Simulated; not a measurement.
F₅P···C₁₂H₈FI

```yaml
atoms:
  - { symbol: F, position_ang: [1.5702, 1.2269, 3.3546] }
  - { symbol: P, position_ang: [1.5866, -0.1711, 2.5632] }
  - { symbol: F, position_ang: [3.0436, 0.2172, 1.9927] }
  - { symbol: F, position_ang: [0.9996, 1.3970, 0.7578] }
  - { symbol: F, position_ang: [2.0019, -1.1489, 3.7363] }
  - { symbol: F, position_ang: [1.4679, -1.2405, 1.3567] }
  - { symbol: F, position_ang: [-0.0149, -0.2232, 2.6997] }
  - { symbol: C, position_ang: [-3.2921, -1.0184, 1.1717] }
  - { symbol: C, position_ang: [-2.3803, -1.9467, 0.6489] }
  - { symbol: C, position_ang: [-1.2962, -1.5002, -0.1146] }
  - { symbol: C, position_ang: [-1.0930, -0.1269, -0.3736] }
  - { symbol: C, position_ang: [-2.0358, 0.7867, 0.1473] }
  - { symbol: C, position_ang: [-3.1253, 0.3501, 0.9165] }
  - { symbol: I, position_ang: [-1.8868, 2.8646, -0.2689] }
  - { symbol: C, position_ang: [1.1452, 1.0149, -0.5520] }
  - { symbol: C, position_ang: [2.3281, 1.3567, -1.2007] }
  - { symbol: C, position_ang: [2.4923, 0.9559, -2.5354] }
  - { symbol: C, position_ang: [1.4832, 0.2192, -3.1751] }
  - { symbol: C, position_ang: [0.3095, -0.1177, -2.4849] }
  - { symbol: C, position_ang: [0.1086, 0.2794, -1.1472] }
  - { symbol: H, position_ang: [-4.1444, -1.3547, 1.7812] }
  - { symbol: H, position_ang: [-2.5069, -3.0218, 0.8447] }
  - { symbol: H, position_ang: [-0.5578, -2.2175, -0.5028] }
  - { symbol: H, position_ang: [-3.8463, 1.0800, 1.3106] }
  - { symbol: H, position_ang: [3.0984, 1.9154, -0.6519] }
  - { symbol: H, position_ang: [3.4169, 1.2168, -3.0713] }
  - { symbol: H, position_ang: [1.6113, -0.0980, -4.2204] }
  - { symbol: H, position_ang: [-0.4835, -0.6954, -2.9831] }
```

Geometry: PBE-D4/def2-SVP; core potentials replace the inner electrons of I; not at a stationary point (largest force 1.9 eV/Å).

These are results of RKS PBE0-D4/def2-TZVP, not measurements.

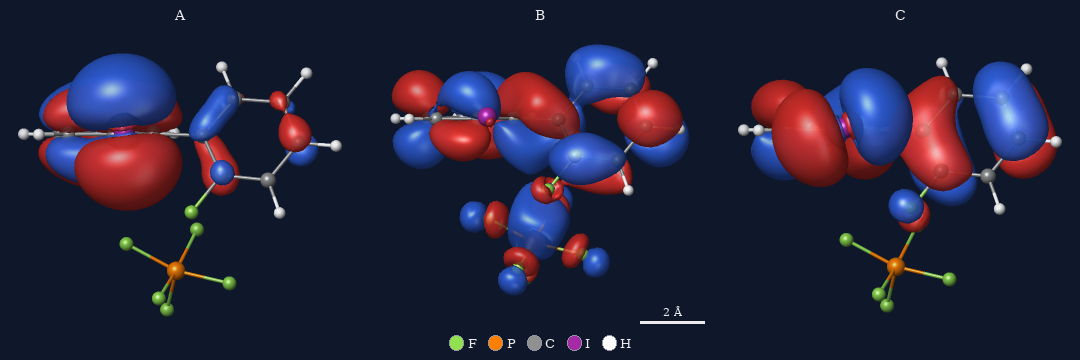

Figure 1. Three frontier orbitals at ±0.06 Å⁻³ᐟ² (blue and red are the two phases), in no order.

**Which picture is the HOMO−1, the HOMO and the LUMO?**

C is the HOMO−1 (−7.25 eV). By Hirshfeld shares it lies mainly on I14 (about 30 %), C20 (about 10 %), C17 (about 10 %), C15 (about 10 %), C18 (about 5 %) and C10 (about 5 %). A is the HOMO (−6.86 eV). It lies mainly on I14 (about 50 %), C12 (about 10 %), C9 (about 10 %) and C11 (about 5 %). B is the LUMO (−1.28 eV). It lies mainly on P2 (about 10 %), C17 (about 10 %), C20 (about 10 %), C11 (about 5 %) and C8 (about 5 %).

**What is the HOMO–LUMO gap?**

5.58 eV between the orbital energies.

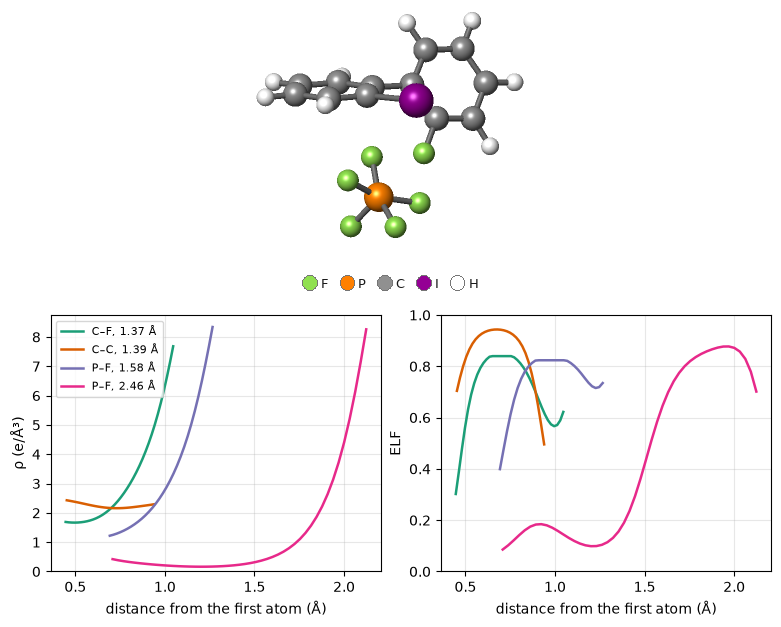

Figure 2. Electron density and electron localisation function along straight lines between neighbouring atoms. The curves leave out the atomic cores. The structure is drawn too.

**Compare the contacts.**

C–F (1.37 Å): the density is about 2.1 e/Å³ at the midpoint, with its minimum of 1.7 e/Å³ about 0.5 Å from C; the ELF peaks at about 0.85 between the atoms: a polar covalent bond.
C–C (1.39 Å): ρ at the midpoint is about 2.2 e/Å³; the ELF peaks at about 0.95 between the atoms (a covalent bond).
P–F (1.58 Å): the density is about 1.5 e/Å³ at the midpoint; the ELF peaks at about 0.80 between the atoms: a shared but strongly polarised pair.
P2···F4 (2.46 Å): the density falls to about 0.16 e/Å³ on the way; the ELF is about 0.10 at the midpoint.

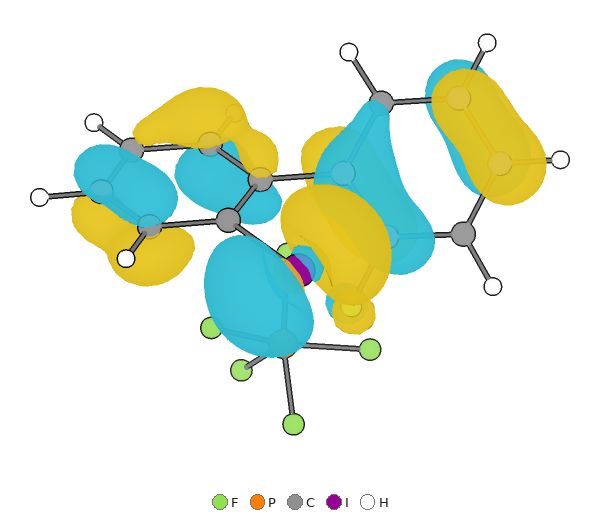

Figure 3. The HOMO−1 at ±0.1 Å⁻³ᐟ² (yellow and cyan are the two phases), seen at a tilt.

**Where does this orbital lie, and at what energy?**

Its weight (Hirshfeld) is mainly on I14 (about 30 %), C20 (about 10 %), C17 (about 10 %), C15 (about 10 %), C18 (about 5 %) and C10 (about 5 %). Its energy is −7.25 eV.

Run time: the PBE0-D4/def2-TZVP single point behind this (28 atoms in its input) took 7.5 s of wall time on one NVIDIA H100 GPU, with 2 threads of AMD EPYC 7R13. Command: `dft run in.yaml --threads 2 --pin off --events-out ev --progress --plain --max-ram 32768MiB --backend cuda --devices 0, --max-vram 18GiB`. The host and GPU were shared, and the program was a development build.
